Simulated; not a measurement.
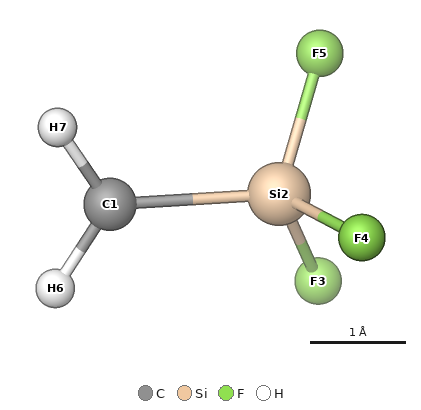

*The structure (ball-and-stick view, seen at a tilt; atoms are numbered from 1 in the order of the input).*

Bond lengths as drawn: C–H 1.08 Å, C–Si 1.81 Å and F–Si 1.58 Å.

## Single-point calculation, with input and output: CH$_{2}$F$_{3}$Si (charge +1)

System: CH$_{2}$F$_{3}$Si, charge +1.
Method: r2SCAN0/def2-SVP, RKS.

The geometry is that of the parent species in another charge or spin state. The geometry comes from this level: PBE0-D4/def2-TZVP.

Input
```yaml
crystal:
  periodic: [false, false, false]
  atoms:
    - {symbol: C, position_ang: [-0.691800, 0.401700, 0.763500]}
    - {symbol: Si, position_ang: [0.442900, -0.260900, -0.483500]}
    - {symbol: F, position_ang: [0.009400, 0.178500, -1.934200]}
    - {symbol: F, position_ang: [0.495400, -1.838000, -0.481100]}
    - {symbol: F, position_ang: [1.916900, 0.241300, -0.236600]}
    - {symbol: H, position_ang: [-1.731100, 0.616200, 0.542200]}
    - {symbol: H, position_ang: [-0.380400, 0.593100, 1.784100]}
basis:
  gaussian:
    orbitals: def2-SVP
hamiltonian:
  xc: {name: r2SCAN0}
output:
  orbitals: {seedname: orbitals}
accuracy: high
total_charge: 1
```

Hardware: 1 thread of Arm Neoverse V2, 24 GiB of memory available, shared host.

Launch command:
```bash
dft run in.yaml --threads 1 --pin off --max-ram 3480MiB --events-out events.jsonl --progress --plain --runs-dir runs
```

What the program printed
```
Functional definition: r2SCAN0
  name "r2SCAN0"
  parameter a = 0.25
  parameter k0 = 0.174
  parameter k1 = 0.065
  parameter a1 = 4.9479
  exchange = (1 - a)*r2scan_x(k0 = k0, k1 = k1, a1 = a1) + a*exact_x
  correlation = r2scan_c
1745 factors; integrals over basis functions are off by at most 4.0e-9 eV
mean field evaluation 1: about -17065.4280 eV, gradient 7.7e1 eV
mean field evaluation 2: about -17010.7265 eV, gradient 1.6e2 eV
mean field evaluation 4: about -17074.3454 eV, gradient 9.2e0 eV
mean field evaluation 8: about -17074.7501 eV, gradient 3.2e-1 eV
mean field evaluation 16: about -17074.7503 eV, gradient 1.2e-4 eV
mean field -17074.75031538 eV, -627.4855004087 hartree, gradient 7.5e-8 eV, S^2 0.000000; 0 other end points of the search recorded, 0 dependent functions left out
reference -17074.75031588 eV, -627.4855004272 hartree; 24, 24 occupied and 60, 60 virtual orbitals, 1745 factors
Total energy: -17074.75031588 eV, -627.4855004272 hartree
```

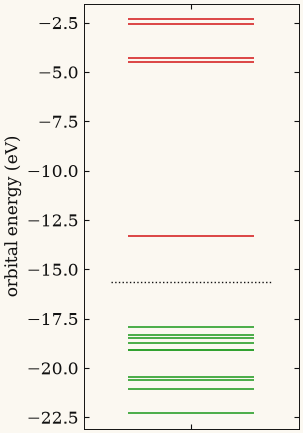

*Orbital energies near the frontier; the dotted line parts filled from empty levels, and levels within 0.02 eV of each other stand side by side.*

Highest filled −17.91 eV, lowest empty −13.33 eV, 4.58 eV apart.

Key numbers

```json
{"quantity": "outcome", "value": "converged"}
{"quantity": "total energy", "value": "−627.485500 hartree"}
{"quantity": "basis functions", "value": "84"}
{"quantity": "SCF solution under orbital rotations", "value": "stable"}
{"quantity": "HOMO", "value": "−17.91 eV"}
{"quantity": "LUMO", "value": "−13.33 eV"}
{"quantity": "wall time", "value": "11 s"}
{"quantity": "peak memory", "value": "0.32 GiB"}
```
